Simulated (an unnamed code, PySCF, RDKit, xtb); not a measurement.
# Isomers of C2H8OSi3, a sample narrowed down, part 2 of 2

Which of a sample of isomers of C2H8OSi3 is the most stable in the gas at 298.15 K, and what are its properties? The sample is small against all isomers, and the most stable one of this formula need not be in it.

xtb, the unnamed code and PySCF; isolated molecules.

## (12) Putting it together

Energies in kcal/mol from c209a; G adds the thermal terms to the CCSD(T)/def2-SVP + MP2/def2-TZVPP - MP2/def2-SVP energy. The columns left of the relaxed level are at the tight-binding geometries.

| label | SMILES | spin | r2SCAN-D4/def2-SVP | B3LYP/def2-SVP | HF/def2-SVP | MP2/def2-SVP | CCSD(T)/def2-SVP + MP2/def2-TZVPP - MP2/def2-SVP | G | share at equilibrium | T1 |
| --- | --- | --- | --- | --- | --- | --- | --- | --- | --- | --- |
| c209a | C#C[SiH2]O[SiH2][SiH3] | singlet | 0.0 | 0.0 | 0.0 | 0.0 | 0.0 | 0.0 | 96.0 % | 0.013 |
| c188d | C#C[SiH2][SiH2]O[SiH3] | singlet | 3.8 | 2.0 | 1.8 | 2.1 | 2.2 | 1.9 | 4.0 % | 0.013 |
| c209at | [CH][C][SiH2][O][SiH2][SiH3] ‡ | triplet | 115.5 | 87.3 | 66.5 | 100.5 | 91.8 | 91.0 | < 0.1 % | 0.024 |

‡ marks the bonded skeleton alone, with all bonds drawn single: no Lewis structure was assigned that passes a check against the bond lengths.

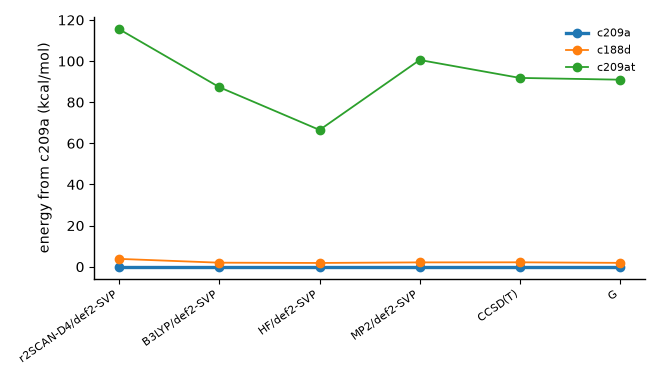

The finalists at each level, measured from c209a.

Lowest found: c209a, `C#C[SiH2]O[SiH2][SiH3]`, a singlet. Bond lengths: C1–C2 1.218 Å, C2–Si4 1.841 Å, O3–Si4 1.652 Å, O3–Si5 1.667 Å, Si5–Si6 2.361 Å, C1–H7 1.075 Å, Si4–H8 1.488 Å, Si4–H9 1.485 Å, Si5–H10 1.492 Å, Si5–H11 1.496 Å, Si6–H12 1.493 Å, Si6–H13 1.496 Å, Si6–H14 1.493 Å. Some angles: C1–C2–Si4 179.8°, C2–Si4–O3 110.3°, Si4–O3–Si5 154.3°, O3–Si5–Si6 111.9°, C2–C1–H7 180.0°, C2–Si4–H8 108.4°, C2–Si4–H9 108.9°, O3–Si4–H8 110.3°, O3–Si4–H9 108.6°, O3–Si5–H10 107.8°.

```xyz
14

C    -3.5613   -0.5701    0.3728
C    -2.6282   -0.1511    1.0341
O     0.1961    0.3271    1.2020
Si   -1.2213    0.4846    2.0367
Si    1.1827    0.5043   -0.1301
Si    0.2063   -0.4057   -2.0777
H    -4.3852   -0.9405   -0.2105
H    -1.4781    1.9163    2.3508
H    -1.1247   -0.3096    3.2873
H     2.4706   -0.1897    0.1617
H     1.4760    1.9546   -0.3474
H    -1.0259    0.3422   -2.4651
H     1.1942   -0.3041   -3.1960
H    -0.1411   -1.8438   -1.8792
```

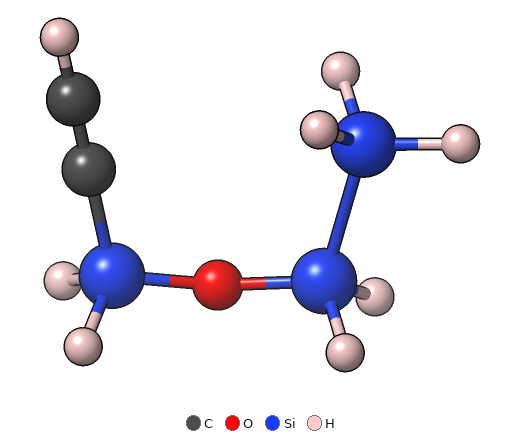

The lowest structure found, seen from a chosen angle (carbon dark grey, oxygen red, silicon blue, hydrogen pink).

## (13) Density, orbitals and dipole (PBE0/def2-SVPD)

input.yaml

```yaml
crystal:
  periodic: [false, false, false]
  atoms:
    - {symbol: C, position_ang: [-3.561328, -0.570060, 0.372833]}
    - {symbol: C, position_ang: [-2.628160, -0.151120, 1.034105]}
    - {symbol: O, position_ang: [0.196139, 0.327101, 1.202019]}
    - {symbol: Si, position_ang: [-1.221264, 0.484630, 2.036731]}
    - {symbol: Si, position_ang: [1.182748, 0.504271, -0.130086]}
    - {symbol: Si, position_ang: [0.206259, -0.405670, -2.077679]}
    - {symbol: H, position_ang: [-4.385245, -0.940515, -0.210472]}
    - {symbol: H, position_ang: [-1.478074, 1.916347, 2.350835]}
    - {symbol: H, position_ang: [-1.124704, -0.309577, 3.287328]}
    - {symbol: H, position_ang: [2.470605, -0.189684, 0.161680]}
    - {symbol: H, position_ang: [1.476043, 1.954560, -0.347387]}
    - {symbol: H, position_ang: [-1.025925, 0.342215, -2.465085]}
    - {symbol: H, position_ang: [1.194232, -0.304102, -3.195962]}
    - {symbol: H, position_ang: [-0.141138, -1.843776, -1.879177]}
basis:
  gaussian:
    orbitals: def2-SVPD
hamiltonian:
  xc: {name: PBE0}
output: {forces: true, orbitals: {seedname: orbitals}}
```

On the command line:

```console
$ dft run input.yaml --threads 4 --pin off --max-ram 7830MiB --events-out events.jsonl --progress --plain --runs-dir runs
```

Log, cut to the lines that bear on the results:

```text
Warning: RAYON_NUM_THREADS=4 ignored (pool sized by the plan → 4); use --threads N
Functional definition: PBE0
  name "PBE0"
[...]
1770 factors; their error is unknown
[...]
mean field -27859.00223853 eV, -1023.7994487561 hartree, gradient 4.2e-5 eV, S^2 0.000000; 0 other end points of the search recorded, 0 dependent functions left out
[...]
reference -27859.00228684 eV, -1023.7994505315 hartree; 35, 35 occupied and 164, 164 virtual orbitals, 1770 factors
[...]
Atom 9 at     2.470605    -0.189684     0.161680 Å, force     0.019323    -0.024794     0.040662 eV/Å
Atom 10 at     1.476043     1.954560    -0.347387 Å, force    -0.011363     0.027115     0.022430 eV/Å
Atom 11 at    -1.025925     0.342215    -2.465085 Å, force    -0.024746     0.018225    -0.003067 eV/Å
Atom 12 at     1.194232    -0.304102    -3.195962 Å, force     0.020085     0.007236    -0.007551 eV/Å
Atom 13 at    -0.141138    -1.843776    -1.879177 Å, force    -0.005539    -0.027305     0.009477 eV/Å
Dipole moment:    -0.135563    -0.012363    -0.086500 e Å
```

Run time: 5.4 s. Hardware: 4 threads of Arm Neoverse V1, shared host; peak memory 0.67 GiB.

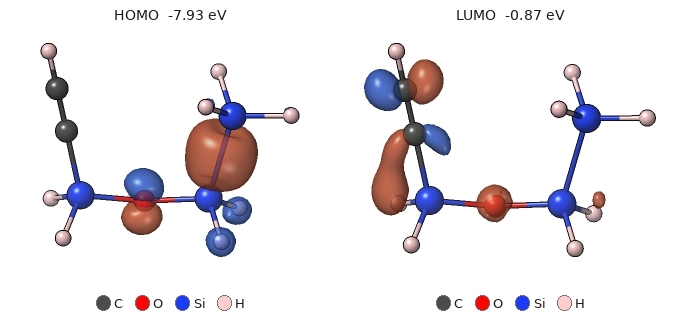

Frontier orbitals of this run, surfaces at ±0.2 Å^-3/2.

## (14) Electronic excitations (TD-PBE0/def2-SVPD)

An in-house driver calls PySCF's response routines at TD-PBE0/def2-SVPD; it has no typed input.

Log:

```text
coarse grid: 13096 points
cycle   1  E = -1023.5551786369  dE =  2.270e-01  |g| = 7.345e-01  |ddm| = 6.874e+00
cycle   2  E = -1023.3370252639  dE =  2.182e-01  |g| = 1.267e+00  |ddm| = 2.343e+00
cycle   3  E = -1023.6591845297  dE = -3.222e-01  |g| = 1.322e-01  |ddm| = 1.390e+00
cycle   4  E = -1023.6629286953  dE = -3.744e-03  |g| = 6.085e-02  |ddm| = 2.775e-01
cycle   5  E = -1023.6635699526  dE = -6.413e-04  |g| = 4.000e-02  |ddm| = 1.110e-01
cycle   6  E = -1023.6639777522  dE = -4.078e-04  |g| = 2.643e-03  |ddm| = 4.591e-02
cycle   7  E = -1023.6639799510  dE = -2.199e-06  |g| = 5.513e-04  |ddm| = 8.017e-03
final grid: 112384 points
cycle   8  E = -1023.7995482554  dE = -1.006e-05  |g| = 6.418e-03  |ddm| = 6.791e-02
cycle   9  E = -1023.7995356723  dE =  1.258e-05  |g| = 1.033e-02  |ddm| = 1.833e-02
cycle  10  E = -1023.7995569109  dE = -2.124e-05  |g| = 8.081e-04  |ddm| = 1.076e-02
cycle  11  E = -1023.7995570924  dE = -1.815e-07  |g| = 8.239e-05  |ddm| = 1.422e-03
cycle  12  E = -1023.7995570934  dE = -1.008e-09  |g| = 6.432e-05  |ddm| = 2.792e-04
cycle  13  E = -1023.7995570945  dE = -1.019e-09  |g| = 2.549e-05  |ddm| = 1.040e-04
cycle  14  E = -1023.7995570946  dE = -1.623e-10  |g| = 3.057e-06  |ddm| = 3.289e-05
converged SCF energy = -1023.7995570946

Static polarisability (au): isotropic 107.449, principal 87.511 109.458 125.377

Singlet excitations
state   eV       nm        f      main configurations
  1   5.7536    215.5   0.00015   H-1->L 0.79, H-1->L+2 0.09
  2   5.9311    209.0   0.00259   H->L 0.93
  3   6.1887    200.3   0.00915   H-2->L 0.52, H-1->L+1 0.33
  4   6.3344    195.7   0.00004   H-2->L+1 0.83, H->L+1 0.08
  5   6.6531    186.4   0.00044   H-3->L 0.83
  6   6.8997    179.7   0.00604   H->L+1 0.84
  7   6.9899    177.4   0.00857   H->L+2 0.89
  8   7.2225    171.7   0.01791   H->L+4 0.91

Triplet excitations (Tamm-Dancoff, eV): 4.7638 5.1927 5.2643
```

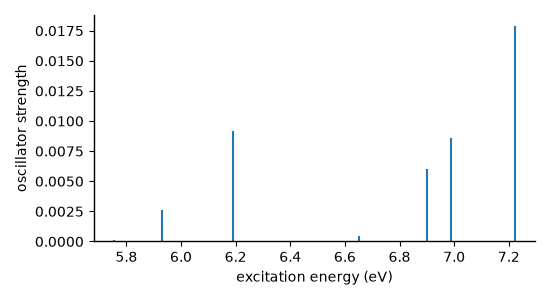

Vertical excitations as sticks.

The roots found:

| excited state | energy (eV) | strength |
| --- | --- | --- |
| 1 | 5.754 | 0.0001 |
| 2 | 5.931 | 0.0026 |
| 3 | 6.189 | 0.0092 |
| 4 | 6.334 | 0.0000 |
| 5 | 6.653 | 0.0004 |
| 6 | 6.900 | 0.0060 |
| 7 | 6.990 | 0.0086 |
| 8 | 7.223 | 0.0179 |

## (15) NMR shieldings (GIAO PBE0/pcSseg-1)

An in-house driver calls PySCF's response routines at GIAO PBE0/pcSseg-1; it has no typed input.

Log:

```text
coarse grid: 13096 points
cycle   1  E = -1023.9724203730  dE =  2.583e-01  |g| = 7.835e-01  |ddm| = 3.445e+00
cycle   2  E = -1023.7546662427  dE =  2.178e-01  |g| = 1.311e+00  |ddm| = 1.705e+00
cycle   3  E = -1024.0820597094  dE = -3.274e-01  |g| = 1.462e-01  |ddm| = 1.253e+00
cycle   4  E = -1024.0863958964  dE = -4.336e-03  |g| = 5.932e-02  |ddm| = 1.756e-01
cycle   5  E = -1024.0868796168  dE = -4.837e-04  |g| = 4.323e-02  |ddm| = 6.440e-02
cycle   6  E = -1024.0873431200  dE = -4.635e-04  |g| = 3.036e-03  |ddm| = 2.870e-02
cycle   7  E = -1024.0873455513  dE = -2.431e-06  |g| = 6.227e-04  |ddm| = 4.106e-03
final grid: 112384 points
cycle   8  E = -1024.1322726980  dE = -1.028e-05  |g| = 7.525e-03  |ddm| = 1.883e-02
cycle   9  E = -1024.1322580112  dE =  1.469e-05  |g| = 1.174e-02  |ddm| = 1.381e-02
cycle  10  E = -1024.1322829675  dE = -2.496e-05  |g| = 9.732e-04  |ddm| = 8.721e-03
cycle  11  E = -1024.1322831779  dE = -2.104e-07  |g| = 1.457e-04  |ddm| = 1.037e-03
cycle  12  E = -1024.1322831834  dE = -5.484e-09  |g| = 2.638e-05  |ddm| = 1.748e-04
cycle  13  E = -1024.1322831835  dE = -8.004e-11  |g| = 1.706e-05  |ddm| = 3.490e-05
converged SCF energy = -1024.1322831835

GIAO shielding tensors (ppm)
atom      isotropic    diamagn.    paramagn.     s11        s22        s33       span
  0 C       79.899     262.302    -182.403     -2.070      0.570    241.197    243.267
  1 C       96.305     260.635    -164.330     -5.815      5.866    288.864    294.679
  2 O      323.646     400.746     -77.100    251.197    348.554    371.187    119.989
  3 Si     403.593     878.935    -475.342    358.627    387.143    465.009    106.382
  4 Si     372.924     878.995    -506.071    300.348    351.278    467.145    166.797
  5 Si     458.907     881.682    -422.775    453.876    458.619    464.227     10.351
  6 H       28.813      32.380      -3.567     23.942     24.521     37.975     14.032
  7 H       26.284      27.161      -0.876     23.087     24.611     31.154      8.067
  8 H       26.341      26.817      -0.476     22.927     24.633     31.464      8.537
  9 H       25.793      28.793      -3.000     22.137     24.687     30.555      8.417
 10 H       25.710      28.927      -3.217     22.214     24.618     30.298      8.084
 11 H       27.551      31.036      -3.485     24.452     26.358     31.844      7.392
 12 H       28.023      29.287      -1.264     25.194     25.306     33.568      8.374
 13 H       27.560      30.797      -3.236     24.685     25.980     32.017      7.333
```

Isotropic shieldings, averaged over atoms that the bond graph makes equivalent (absolute, not shifts):

| atoms | shielding (ppm) |
| --- | --- |
| C1 | 79.9 |
| C2 | 96.3 |
| O3 | 323.6 |
| Si4 | 403.6 |
| Si5 | 372.9 |
| Si6 | 458.9 |
| H7 | 28.81 |
| H8, H9 | 26.31 |
| H10, H11 | 25.75 |
| H12, H13, H14 | 27.71 |

## (16) The cation at the same geometry (PBE0/def2-SVPD)

input.yaml: that of step 13 with these lines changed.

```diff
@@ -18,6 +18,5 @@
 basis:
-  gaussian:
-    orbitals: def2-SVPD
-hamiltonian:
-  xc: {name: PBE0}
-output: {forces: true, orbitals: {seedname: orbitals}}
+  gaussian: {orbitals: def2-SVPD}
+total_charge: 1
+magnetization: {spin_polarized: true, initial_magnetization: 1}
+hamiltonian: {xc: {name: PBE0}}
```

On the command line:

```console
$ dft run input.yaml --threads 4 --pin off --max-ram 7830MiB --events-out events.jsonl --progress --plain --runs-dir runs
```

Log, cut to the lines that bear on the results:

```text
Warning: RAYON_NUM_THREADS=4 ignored (pool sized by the plan → 4); use --threads N
[... 2 set-up lines as earlier in the session ...]
[...]
1770 factors; their error is unknown
[...]
mean field -27849.31043955 eV, -1023.4432817130 hartree, gradient 4.9e-6 eV, S^2 0.754602; 8 other end points of the search recorded, 0 dependent functions left out
reference -27849.31048636 eV, -1023.4432834330 hartree; 35, 34 occupied and 164, 165 virtual orbitals, 1770 factors
Total energy: -27849.31048636 eV, -1023.4432834330 hartree
```

Run time: 46 s. Hardware: 4 threads of Arm Neoverse V1, shared host; peak memory 1.3 GiB.

Difference from the parent: 9.69 eV.

## (17) The anion at the same geometry (PBE0/def2-SVPD)

input.yaml: that of step 16 with these lines changed.

```diff
@@ -1 +1,4 @@
+basis:
+  gaussian:
+    orbitals: def2-SVPD
 crystal:
@@ -17,6 +20,9 @@
     - {symbol: H, position_ang: [-0.141138, -1.843776, -1.879177]}
-basis:
-  gaussian: {orbitals: def2-SVPD}
-total_charge: 1
-magnetization: {spin_polarized: true, initial_magnetization: 1}
-hamiltonian: {xc: {name: PBE0}}
+total_charge: -1
+magnetization:
+  spin_polarized: true
+  initial_magnetization: 1
+hamiltonian:
+  xc: {name: PBE0}
+scf:
+  lower_state_search: off
```

On the command line:

```console
$ dft run input.yaml --threads 4 --pin off --max-ram 7830MiB --events-out events.jsonl --progress --plain --runs-dir runs
```

Log, cut to the lines that bear on the results:

```text
Warning: RAYON_NUM_THREADS=4 ignored (pool sized by the plan → 4); use --threads N
[... 2 set-up lines as earlier in the session ...]
[...]
1770 factors; their error is unknown
[...]
mean field -27858.44025280 eV, -1023.7787961613 hartree, gradient 4.5e-6 eV, S^2 0.754040; 0 other end points of the search recorded, 0 dependent functions left out
reference -27858.44031293 eV, -1023.7787983713 hartree; 36, 35 occupied and 163, 164 virtual orbitals, 1770 factors
Total energy: -27858.44031293 eV, -1023.7787983713 hartree
Checks for a lower state left out: stability, starts, cluster_reference, orbital_swaps, neighbouring_geometries, increment
```

Wall time 6.3 s (4 threads of Arm Neoverse V1, shared host); peak memory 0.77 GiB.

Parent less the species with the added electron: -0.56 eV. The extra electron isn't bound at this geometry, so the number measures the basis, not the molecule.

## (18) The triplet at the same geometry (PBE0/def2-SVPD)

input.yaml: that of step 17 with these lines changed.

```diff
@@ -1,4 +1 @@
-basis:
-  gaussian:
-    orbitals: def2-SVPD
 crystal:
@@ -20,9 +17,9 @@
     - {symbol: H, position_ang: [-0.141138, -1.843776, -1.879177]}
-total_charge: -1
+basis:
+  gaussian:
+    orbitals: def2-SVPD
 magnetization:
   spin_polarized: true
-  initial_magnetization: 1
+  initial_magnetization: 2
 hamiltonian:
-  xc: {name: PBE0}
-scf:
-  lower_state_search: off
+  xc: pbe0
```

On the command line:

```console
$ dft run input.yaml --threads 4 --pin off --max-ram 7830MiB --events-out events.jsonl --progress --plain --runs-dir runs
```

Log, cut to the lines that bear on the results:

```text
Warning: RAYON_NUM_THREADS=4 ignored (pool sized by the plan → 4); use --threads N
[... 2 set-up lines as earlier in the session ...]
[...]
1770 factors; their error is unknown
[...]
mean field -27854.07121038 eV, -1023.6182368138 hartree, gradient 7.0e-6 eV, S^2 2.006635; 4 other end points of the search recorded, 0 dependent functions left out
reference -27854.07126090 eV, -1023.6182386704 hartree; 36, 34 occupied and 163, 165 virtual orbitals, 1770 factors
Total energy: -27854.07126090 eV, -1023.6182386704 hartree
```

It took 32 s on 4 threads of Arm Neoverse V1, shared host; peak memory 1.3 GiB.

It lies 4.93 eV above the singlet.

## (19) Results

This closing draws on all 2 parts.

| quantity | value |
| --- | --- |
| lowest structure found | C#C[SiH2]O[SiH2][SiH3], singlet |
| next finalist | C#C[SiH2][SiH2]O[SiH3], singlet, 1.9 kcal/mol higher in G |
| share at equilibrium, among the finalists | 96.0 % |
| funnel | 11 starts, 11 minima at GFN2-xTB, 6 screening runs, 3 relaxed, 3 ranked |
| dipole moment (PBE0/def2-SVPD) | 0.77 D |
| HOMO energy (PBE0/def2-SVPD) | -7.93 eV |
| LUMO energy (PBE0/def2-SVPD) | -0.87 eV |
| HOMO–LUMO gap (PBE0/def2-SVPD) | 7.06 eV |
| lowest excitation (TD-PBE0/def2-SVPD) | 5.75 eV (f = 0.000) |
| strongest of the states computed, same level | 7.22 eV (f = 0.018) |
| lowest triplet excitation, same level, Tamm-Dancoff | 4.76 eV |
| vertical ionisation energy | 9.69 eV |
| vertical electron affinity | -0.56 eV (unbound: the value depends on the basis) |
| vertical triplet less singlet | +4.93 eV |

The search ends on `C#C[SiH2]O[SiH2][SiH3]`. The margin, 1.9 kcal/mol, is modest. r2SCAN-D4/def2-SVP, B3LYP/def2-SVP, HF/def2-SVP and MP2/def2-SVP already put its bonding pattern lowest among the structures in one piece. 3 minima inside the window were never screened. The search is not exhaustive (a finite list of starts, one conformer a finalist), so a lower isomer can't be ruled out. Only 4 drawn patterns were tried, so whole families of isomers are missing, and the result ranks this sample alone.
